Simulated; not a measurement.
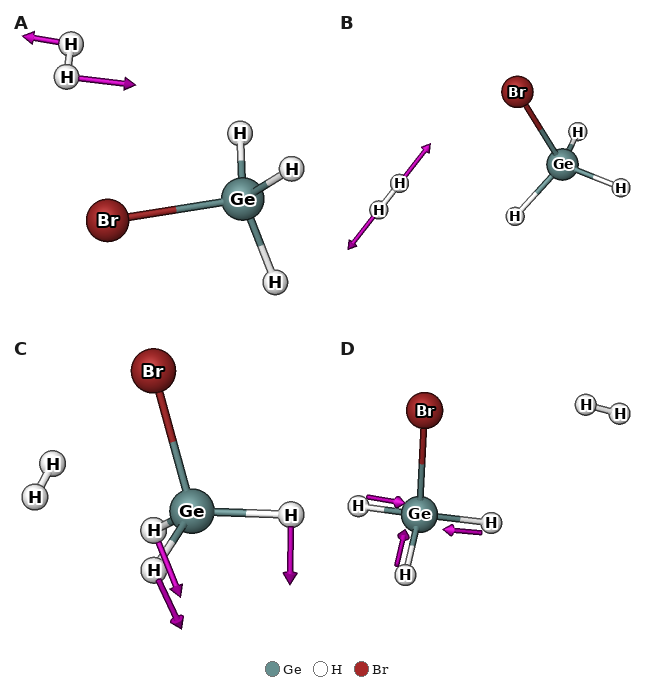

4 normal modes of one molecule or complex, as arrows. Harmonic vibrations computed with RKS PBE0-D4/def2-TZVP at a stationary point of the same level.

> Match the panels to the wavenumbers 206 cm⁻¹, 831 cm⁻¹, 2177 cm⁻¹, 4391 cm⁻¹.

A: 206 cm⁻¹
B: 4391 cm⁻¹, H–H stretching
C: 831 cm⁻¹, Br–Ge–H bending
D: 2177 cm⁻¹, in-phase stretching of 3 Ge–H bonds

Cost: a run of the PBE0-D4/def2-TZVP vibrational analysis behind this (7 atoms in its input) needed 51 s (wall time) on 4 threads of Arm Neoverse V1. The host was shared with other jobs. The program was a development build.
